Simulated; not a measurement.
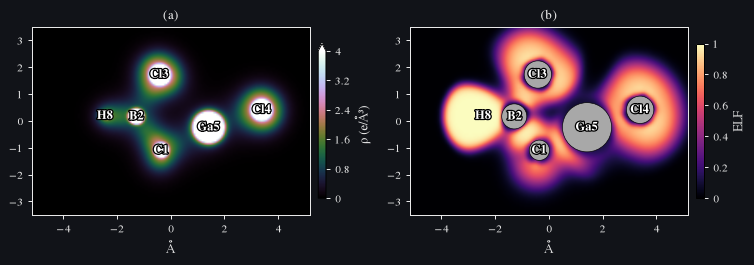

Figure. CH3BCl2Ga (charge +1). (a) electron density; (b) ELF on the plane of atoms C1, B2 and Cl3. Grey discs cover the atomic cores in the ELF map.

Geometry: B3LYP/6-31G*.

Level of theory: isolated molecule in a Gaussian basis; Kohn-Sham density functional theory, functional PBE0.

```csv
atom,x (Å),y (Å),z (Å)
C,1.2154,0.8312,-0.6835
B,1.1852,-0.5377,-1.4533
Cl,-0.3184,-1.4787,-1.2060
Cl,-2.3237,0.9923,1.2651
Ga,-0.5380,0.7906,0.2128
H,1.2877,1.7122,-1.3356
H,2.0199,0.9114,0.0601
H,2.0226,-0.9932,-2.1532
```

Q: Interpret the plot.

A: Atoms in the plane: C, B, Cl, Ga and H. C–B (1.57 Å): ρ is about 1.4 e/Å³ halfway; the ELF peaks at about 0.95 between the atoms, as expected for a covalent bond. B–Cl (1.79 Å): the density is about 1.3 e/Å³ at the midpoint; the ELF peaks at about 0.90 between the atoms; a shared but strongly polarised pair. C–Ga (1.97 Å): the density is about 0.78 e/Å³ at the midpoint; the ELF peaks at about 0.85 in the valence shell of C, 0.7 Å from its nucleus, and is about 0.60 at the midpoint. Ga–Cl (2.08 Å): the density is about 0.83 e/Å³ at the midpoint; the ELF peaks at about 0.80 in the valence shell of Cl, 0.8 Å from its nucleus, and is about 0.60 at the midpoint. B–H (1.18 Å): ρ is about 1.4 e/Å³ halfway; the ELF climbs to about 1 towards the hydrogen, as it does in any bond to H: a covalent bond by its length. The ELF also peaks beside Cl4 and Cl3, away from the bonds: lone-pair regions.

The run behind this (8 atoms in its input) took 14 s (wall time) on 2 threads of Intel Xeon Platinum 8488C (Sapphire Rapids). The command was `dft run input.yaml --threads 2 --pin off --max-ram 4350MiB --events-out events.jsonl --progress --plain --runs-dir runs`. The host was shared with other jobs. The program was a development build.
